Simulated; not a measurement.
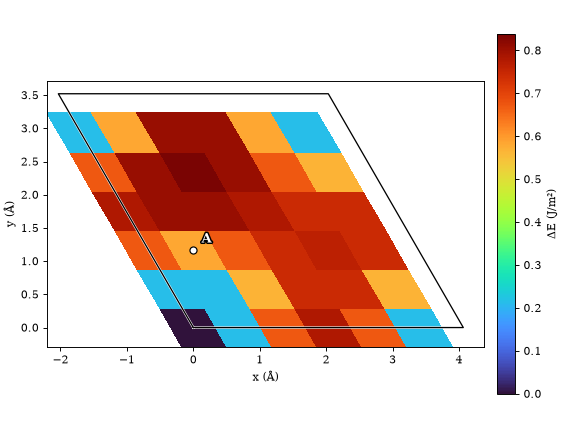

A bilayer of two ZnSe sheets of the honeycomb type, the upper one turned by 180 degrees about the normal (4 atoms in the cell). The upper layer of a bilayer is slid over the lower one; relaxed at each slide: the heights of all atoms; the origin of the map has Se4 above Zn1. Places are given modulo a cell vector. The map is drawn in real space over the plane of the slide. The scan uses a 6 × 6 grid; 10 points were computed and 26 follow by symmetry. All energies are given in J/m² relative to the lowest grid point. The relaxed layer distance jumps between some neighbouring points. These are results of DFT PBE+D3(BJ), scalar-relativistic, plane waves, PAW, not measurements. Settings: cutoff 420 eV, k-mesh 9×9×1, gaussian smearing 0.05 eV, no spin polarisation.

The picture shows one coloured cell a grid point, the outline of one cell of the plane, the point A.

Question: Which way does the force act at A, and how strong is it?

Answer: A, at (1/6, 2/6) of the cell vectors, is not a stationary point. The computed force is 0.74 eV/Å in the plane, pointing down in the picture (components 0.00 and −0.74 eV/Å, for the cell of 14.31 Å², or 0.83 J/m² for each Å).

PAW datasets: the set soft_1.

Time and hardware: a run of the calculation behind this (4 atoms in its input) took 45 min of wall time on one thread of Arm Neoverse N1. Command: `dft run input.yaml --threads 1 --pin off --max-ram 3072MiB --backend cpu --events-out ev --progress --plain --runs-dir out`. The host was shared, and the program was a development build.
